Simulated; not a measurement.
# Electroresistance of Re/BeO/Ir, part 6 of 7

Aim: does the conductance of Re/BeO/Ir change when the barrier's polarity is reversed? The lower electrode is Re hcp(0001), the upper one Ir fcc(111); the barrier is BeO wurtzite(0001) (whole bilayers). In the first transport cell, after relaxation, the nearest pair of electrode and barrier is Re–O at 2.18 Å, along the normal, at the lower face and Ir–Be at 2.51 Å, along the normal, at the upper one. All share a net of side 2.77 Å, which strains the lower electrode by +0.0 %, the upper one by +1.2 % and the barrier by +2.2 %, against typed lattice constants near PBE's. The first steps treat the bulk electrodes alone.

PBE DFT, plane waves, PAW files (the session's first sound run).

So far, transmission at the Fermi level (a spin, zone mean): step 5 (transmission over a wide range of energy, polarity O face on the lower …) 9.1e-5; step 6 (conductance, polarity O face on the lower electrode, gap between the electrodes …) 6.7e-5. Also channels of the lower lead: step 5 1.31; step 6 1.32.

**8. Transmission over a wide range of energy, polarity Be face on the lower electrode, gap between the electrodes 11.66 Å**

This step: PBE DFT, plane waves, PAW files; ballistic transmission by layer matching between semi-infinite leads.

System of this step: Re/BeO/Ir. The cell holds 27 atoms: 11 Re, 4 Be, 4 O and 8 Ir. Cell: a = 2.770 Å, b = 2.770 Å, c = 63.457 Å, α = 90.0°, β = 90.0°, γ = 120.0°. Regions: left electrode, 11 atoms (11 Re); barrier, 8 atoms (4 Be and 4 O); right electrode, 8 atoms (8 Ir). Vacuum lies along c.

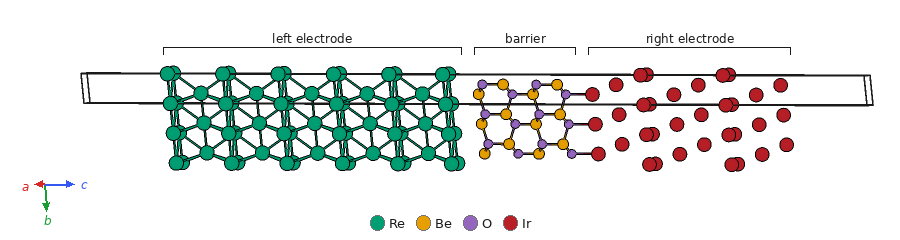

The cell of this step (rhenium teal, beryllium orange, oxygen purple, iridium red). 1×3×1 cells are drawn. Some periodic images of atoms are drawn too.

A wide window again for the changed junction, to set beside the first polarity.

Contents of input.yaml:

```yaml
crystal:
  lattice:
    - [2.77, 0.0, 0.0]
    - [-1.385, 2.3988903685, 0.0]
    - [0.0, 0.0, 63.4570447073]
  atoms:
    - { symbol: Re, position: [0.0, 0.0, 0.1103108415] }
    - { symbol: Re, position: [0.33333333, 0.66666667, 0.1456658322] }
    - { symbol: Re, position: [0.0, 0.0, 0.181020823] }
    - { symbol: Re, position: [0.33333333, 0.66666667, 0.2163758138] }
    - { symbol: Re, position: [0.0, 0.0, 0.2517308045] }
    - { symbol: Re, position: [0.33333333, 0.66666667, 0.2870857953] }
    - { symbol: Re, position: [0.0, 0.0, 0.322440786] }
    - { symbol: Re, position: [0.33333333, 0.66666667, 0.3577957768] }
    - { symbol: Re, position: [0.0, 0.0, 0.3931507676] }
    - { symbol: Re, position: [0.33333333, 0.66666667, 0.4285057583] }
    - { symbol: Re, position: [0.0, 0.0, 0.4618109316] }
    - { symbol: Be, position: [0.33333333, 0.66666667, 0.5002825607] }
    - { symbol: O, position: [0.66666667, 0.33333333, 0.5085908431] }
    - { symbol: Be, position: [0.66666667, 0.33333333, 0.5352195717] }
    - { symbol: O, position: [0.33333333, 0.66666667, 0.5430789473] }
    - { symbol: Be, position: [0.33333333, 0.66666667, 0.5695985642] }
    - { symbol: O, position: [0.66666667, 0.33333333, 0.5774864623] }
    - { symbol: Be, position: [0.66666667, 0.33333333, 0.6041936705] }
    - { symbol: O, position: [0.33333333, 0.66666667, 0.6113403445] }
    - { symbol: Ir, position: [0.33333333, 0.66666667, 0.6455128532] }
    - { symbol: Ir, position: [0.66666667, 0.33333333, 0.679560108] }
    - { symbol: Ir, position: [0.0, 0.0, 0.7145816164] }
    - { symbol: Ir, position: [0.33333333, 0.66666667, 0.7496031248] }
    - { symbol: Ir, position: [0.66666667, 0.33333333, 0.7846246332] }
    - { symbol: Ir, position: [0.0, 0.0, 0.8196461417] }
    - { symbol: Ir, position: [0.33333333, 0.66666667, 0.8546676501] }
    - { symbol: Ir, position: [0.66666667, 0.33333333, 0.8896891585] }
kpoints:
  mp_grid: { grid: [12, 12, 1] }
scf:
  occupations: { method: fermi_dirac, width: 0.1 }
  max_iter: 150
hamiltonian:
  xc: pbe
output:
  transmission:
    kmesh: [18, 18]
    e_range: [-2, 3]
    de: 0.1
    leads: [[4, 6], [23, 24]]
  dos: { projected: true, e_range: [-6, 5], de: 0.05 }
  write_potential: true
  write_density: true
  volumetric_format: npy
```

Command:

```bash
dft run input.yaml --threads 4 --pin off --max-ram 12288MiB --backend cpu --events-out ev --progress --plain --runs-dir out
```

Numbers of over 12 decimals in the logs are rounded to 6 here.

Output:

```text
[...]
Crystal: 27 atoms, lattice volume = 421.667 Å³
Basis set: ecut = 420 eV, 8277 PW (Γ)
Bands: 200, of which v1, the nominal top of the filled ones, is band 167 counted from 1 (166 counted from 0)
Symmetry: 6 space group operations
[...]
k-points: 19 of 144 (time reversal used)
[...]
SCF iter   1: F=—  HF=-217680.443104 eV  |F-HF|=—  |Δ(HF+E_count)|=         —  Δρ=2.52e-2  dr2=7.59e2  ethr=1.77e-3  ⟨swp⟩=7.1  Hψ=15131  notcnv=0  defer=36
[...]
SCF iter   9: F=-217679.597915 eV  HF=-217679.597915 eV  |F-HF|=6.52e-8  |Δ(HF+E_count)|=   5.12e-8  Δρ=2.84e-6  dr2=9.89e-8  ethr=3.00e-11  ⟨swp⟩=9.8  Hψ=15711  notcnv=0
SCF 1 converged in 9 iterations: F = -217679.597915 eV  dr2 = 9.89e-8
[...]
transmission: 241 of 2405 steps passed
transmission: 481 of 2405 steps passed
[...]
transmission: 2405 of 2405 steps passed
[...]
SCF converged after 9 iterations
Free energy (F): -217679.597915 eV
[...]
Internal energy: -217679.035460 eV  (E = F + TS)
E sigma→0 (E₀):  -217679.316687 eV
Entropy (-TS):   -0.562455 eV (-20.832 meV/atom)
Fermi energy:    16.233045 eV
[...]
--- Band table (eV; the first three rows and the last of 19) ---
  k-point 0: bands = [... 163 lower, 15.1052, 15.1823, 15.1855, 15.1855, 15.2799, 15.2799, 15.3412, 15.3412, ... 29 higher]
  k-point 1: bands = [... 163 lower, 15.1489, 15.2107, 15.2144, 15.2279, 15.3157, 15.3828, 15.3991, 15.4530, ... 29 higher]
  k-point 2: bands = [... 163 lower, 15.2306, 15.2610, 15.3573, 15.4102, 15.4428, 15.5278, 15.5604, 15.6636, ... 29 higher]
  k-point 18: bands = [... 163 lower, 16.2960, 16.4604, 16.4841, 16.5110, 16.7116, 16.7459, 16.7588, 16.7639, ... 29 higher]
--- Transmission ---
  basis      : 61 plane waves across, 65 finite elements along
  points     : 37, standing for a mesh of 18 x 18
[...]
channels       : 1.314815e0 a spin
[...]
slowest decay  : 0.0112 /Å at (0.1111, 0.1111)
[...]
channels       : 1.524691e0 a spin
[...]
slowest decay  : 0.0686 /Å at (0.3889, 0.2222)
  junction   : crystal 0 to crystal 1, 17.79 to 47.98 Å
    transmission   : 5.064426e-5 a spin
[...]
```

Elapsed: 2.8 min, on 4 threads of Arm Neoverse V1, shared host; peak memory 3 GiB.

This step gave:

```yaml
free_energy: -217679.5979 eV
fermi_energy: 16.23 eV
transmission_at_the_fermi_level_a_spin_zone_mean: 5.06e-5
channels_of_the_lower_lead: 1.315
channels_of_the_upper_lead: 1.525
potential_step_in_the_lower_lead: 82.5 meV
potential_step_in_the_upper_lead: 9.6 meV
```

One spin. Table of transmission, zone mean by energy, zero at the Fermi level:

```
energy (eV)  transmission, zone mean
      -2.00                  0.00225
      -1.70                  0.00148
      -1.60                  0.00126
      -1.20                   1.2e-4
      -0.80                   1.5e-4
      -0.50                   4.0e-4
      -0.10                   7.6e-5
       0.00                   5.1e-5
       0.20                   4.5e-4
       0.30                   8.1e-5
       0.60                   2.6e-4
       0.70                   1.4e-4
       1.10                   3.4e-4
       1.20                   3.4e-4
       1.50                   6.8e-5
       1.80                   6.2e-5
       2.20                   8.2e-5
       2.60                   2.0e-5
       3.00                   2.0e-5
```

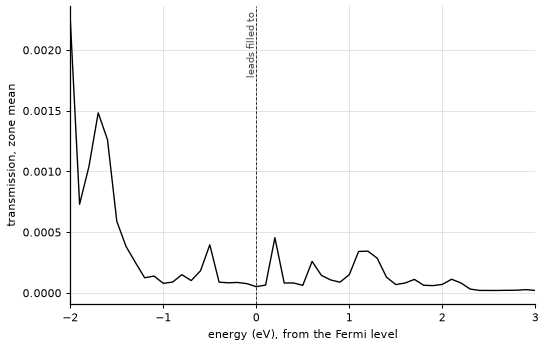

Transmission, zone mean, plotted against energy.

One spin. Table of open channels, zone mean by energy, zero at the Fermi level:

```
energy (eV)  lower lead  upper lead
    -2.0000        1.48        1.59
    -1.8000        1.34        1.75
    -1.5000        1.43        1.83
    -1.3000        1.40        1.73
    -1.0000        1.36         1.5
    -0.8000        1.75        1.46
    -0.5000        1.44        1.62
    -0.3000        1.42        1.45
     0.0000        1.31        1.52
     0.2000        1.37        1.78
     0.5000        1.19        1.91
     0.7000        1.32        2.10
     1.0000        1.24        1.32
     1.2000        1.17        1.14
     1.5000        1.10        0.75
     1.7000        1.13       0.806
     2.0000        1.11       0.759
     2.2000        1.24       0.759
     2.5000        1.45       0.815
     2.7000        1.65       0.852
     3.0000        1.70       0.833
```

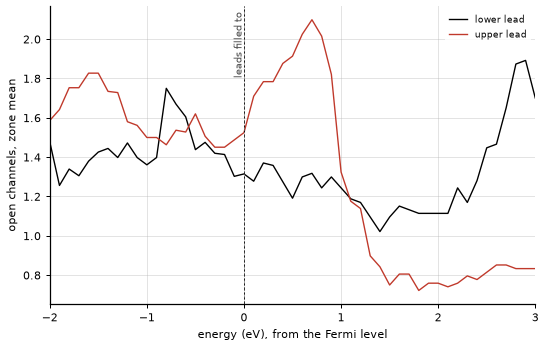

Open channels, zone mean against energy.

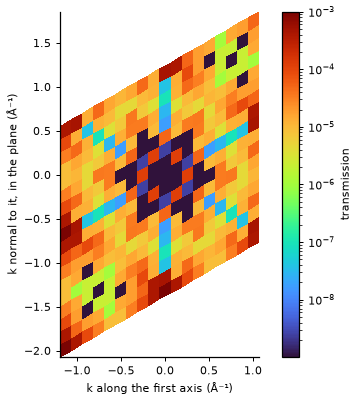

Transmission over k1 and k2. At 0.0000 eV from the Fermi level; zeros and values more than six decades under the largest are shown at that floor.

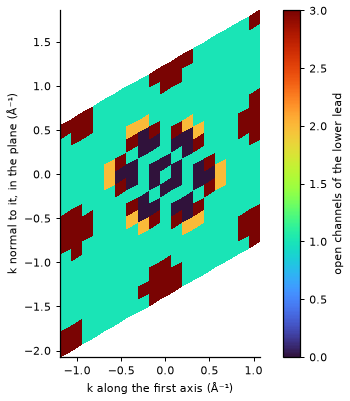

Open channels of the lower lead over k1 and k2. At 0.0000 eV from the Fermi level.

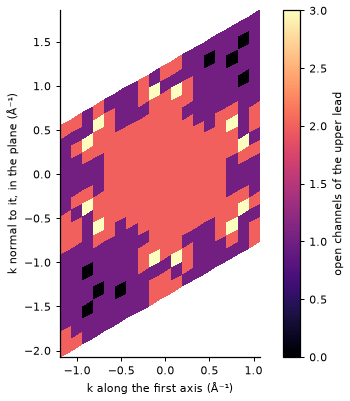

Open channels of the upper lead over k1 and k2. At 0.0000 eV from the Fermi level.

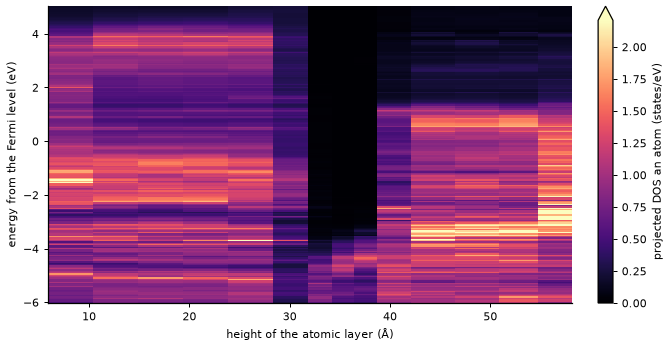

Projected DOS an atom over height of the atomic layer and energy from the Fermi level. Layers: Re Re Re Re Re Re Re Re Re Re Re Be O Be O Be O Be O Ir Ir Ir Ir Ir Ir Ir Ir; projections on atoms miss part of the total, and the computed bands can run out at the top of the range; a column is the mean of 2 neighbouring layers, the last of those left over.

At the Fermi level the transmission is 5.1e-5, as a zone mean for one spin on this coarse mesh. At the Fermi level the layers of this cell's barrier hold from 2.7e-4 to 0.064 states an eV and atom. In the worse lead the potential repeats within 82 meV, which the program flags as too much for a lead, so G carries that doubt.

**9. Conductance, polarity Be face on the lower electrode, gap between the electrodes 11.66 Å**

The conductance of the changed junction, on the mesh and energies of the first conductance run.

Edit input.yaml of step 8 so:

```diff
@@ -42,9 +42,5 @@
   transmission:
-    kmesh: [18, 18]
-    e_range: [-2, 3]
-    de: 0.1
+    kmesh: [36, 36]
+    e_range: [-0.26, 0.27]
+    de: 0.0375
     leads: [[4, 6], [23, 24]]
-  dos: { projected: true, e_range: [-6, 5], de: 0.05 }
-  write_potential: true
-  write_density: true
-  volumetric_format: npy
```

Output:

```text
[...]
Crystal: 27 atoms, lattice volume = 421.667 Å³
Basis set: ecut = 420 eV, 8277 PW (Γ)
Bands: 200, of which v1, the nominal top of the filled ones, is band 167 counted from 1 (166 counted from 0)
Symmetry: 6 space group operations
[...]
k-points: 19 of 144 (time reversal used)
[...]
SCF iter   1: F=—  HF=-217680.443104 eV  |F-HF|=—  |Δ(HF+E_count)|=         —  Δρ=2.52e-2  dr2=7.59e2  ethr=1.77e-3  ⟨swp⟩=7.1  Hψ=15131  notcnv=0  defer=36
[...]
SCF iter   9: F=-217679.597915 eV  HF=-217679.597915 eV  |F-HF|=6.52e-8  |Δ(HF+E_count)|=   5.12e-8  Δρ=2.84e-6  dr2=9.89e-8  ethr=3.00e-11  ⟨swp⟩=9.8  Hψ=15711  notcnv=0
SCF 1 converged in 9 iterations: F = -217679.597915 eV  dr2 = 9.89e-8
[...]
transmission: 775 of 7747 steps passed
transmission: 1550 of 7747 steps passed
[...]
transmission: 7747 of 7747 steps passed
SCF converged after 9 iterations
Free energy (F): -217679.597915 eV
[...]
Internal energy: -217679.035460 eV  (E = F + TS)
E sigma→0 (E₀):  -217679.316687 eV
Entropy (-TS):   -0.562455 eV (-20.832 meV/atom)
Fermi energy:    16.233045 eV
[...]
--- Band table (eV; the first three rows and the last of 19) ---
  k-point 0: bands = [... 163 lower, 15.1052, 15.1823, 15.1855, 15.1855, 15.2799, 15.2799, 15.3412, 15.3412, ... 29 higher]
  k-point 1: bands = [... 163 lower, 15.1489, 15.2107, 15.2144, 15.2279, 15.3157, 15.3828, 15.3991, 15.4530, ... 29 higher]
  k-point 2: bands = [... 163 lower, 15.2306, 15.2610, 15.3573, 15.4102, 15.4428, 15.5278, 15.5604, 15.6636, ... 29 higher]
  k-point 18: bands = [... 163 lower, 16.2960, 16.4604, 16.4841, 16.5110, 16.7116, 16.7459, 16.7588, 16.7639, ... 29 higher]
--- Transmission ---
  basis      : 61 plane waves across, 61 finite elements along
  points     : 127, standing for a mesh of 36 x 36
[...]
filled         : 13.7 meV over the level at which it is neutral
    channels       : 1.319444e0 a spin
[...]
slowest decay  : 0.0065 /Å at (0.0833, 0.0000)
[...]
filled         : 9.5 meV under the level at which it is neutral
    channels       : 1.598765e0 a spin
[...]
slowest decay  : 0.0442 /Å at (0.4167, 0.1667)
  junction   : crystal 0 to crystal 1, 17.79 to 47.98 Å
    transmission   : 8.940696e-5 a spin
[...]
resistance     : 1.0201e1 Ω µm² beyond half of each lead's own
```

Elapsed: 5 min, on 4 threads; peak memory 2.5 GiB; 14 min of CPU time.

This step gave:

| Item | Value |
| --- | --- |
| transmission at the Fermi level (a spin, zone mean) | 8.94e-5 |
| channels of the lower lead | 1.319 |
| channels of the upper lead | 1.599 |
| junction conductance | 9.80e10 S/m² |
| error estimates by source, in the log's order | 1.1, 3.5, 31.5, 79.1, 2.9 % |
| resistance-area product beyond the leads | 10.20 Ω um² |

One spin. Transmission, zone mean against energy, zero at the Fermi level:

```csv
energy (eV),"transmission, zone mean"
-0.260,7.7e-5
-0.223,7.1e-5
-0.185,7.9e-5
-0.147,7.5e-5
-0.110,1.3e-4
-0.072,8.9e-5
-0.035,9.5e-5
0.003,8.9e-5
0.040,6.4e-5
0.077,6.6e-5
0.115,7.0e-5
0.152,1.1e-4
0.190,1.4e-4
0.228,7.3e-5
0.265,8.1e-5
```

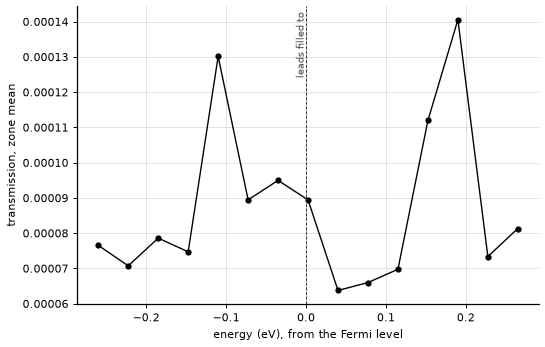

Transmission, zone mean against energy.

One spin. Table of open channels, zone mean by energy, zero at the Fermi level:

| energy (eV) | lower lead | upper lead |
| --- | --- | --- |
| -0.260 | 1.35 | 1.52 |
| -0.223 | 1.36 | 1.53 |
| -0.185 | 1.35 | 1.55 |
| -0.147 | 1.35 | 1.54 |
| -0.110 | 1.29 | 1.56 |
| -0.072 | 1.29 | 1.59 |
| -0.035 | 1.30 | 1.59 |
| 0.003 | 1.32 | 1.60 |
| 0.040 | 1.30 | 1.59 |
| 0.077 | 1.35 | 1.58 |
| 0.115 | 1.26 | 1.62 |
| 0.152 | 1.29 | 1.64 |
| 0.190 | 1.31 | 1.68 |
| 0.228 | 1.30 | 1.71 |
| 0.265 | 1.30 | 1.71 |

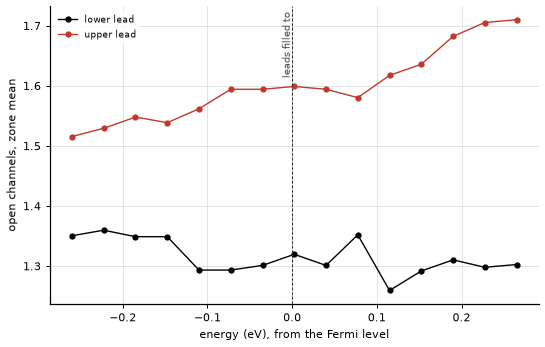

Open channels, zone mean against energy.

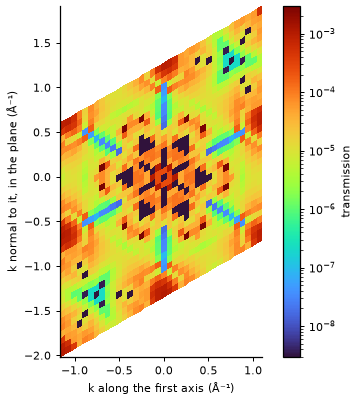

Transmission over k1 and k2. At 0.0025 eV from the Fermi level; zeros and values more than six decades under the largest are shown at that floor.

G = 9.8e10 S/m² (1/G = 10.2 Ω µm²), 1.1 times the step before of this kind, a change inside the error estimates. The largest error estimate is 79 %, from the leads' potential steps. In the worse lead the potential repeats within 82 meV, which the program flags as too much for a lead, so G carries that doubt.

**10. Electroresistance**

This step: Tunnel electroresistance (G_up - G_down) / G_down from the conductances of both polarities, PBE DFT, plane waves, PAW files.

No new run: the two polarities are divided.

Numbers from this step:

```
conductance, first polarity (S/m²)  : 8.82e10
conductance, second polarity (S/m²) : 9.80e10
electroresistance                   : -10 %
```

The two conductances carry error estimates of up to 119 % and 79 %, which the ratio inherits.

(Continued in part 7 of 7.)

[Logs are printed without paths, hosts, clocks, repeated set-up lines and the standing remarks that a program may print on its own settings, such as how far it seeks lower states.]

[Hosts, paths, dates, database ids (printed as entryN), source tags and the programs' standing remarks are cut or masked in the printed files.]
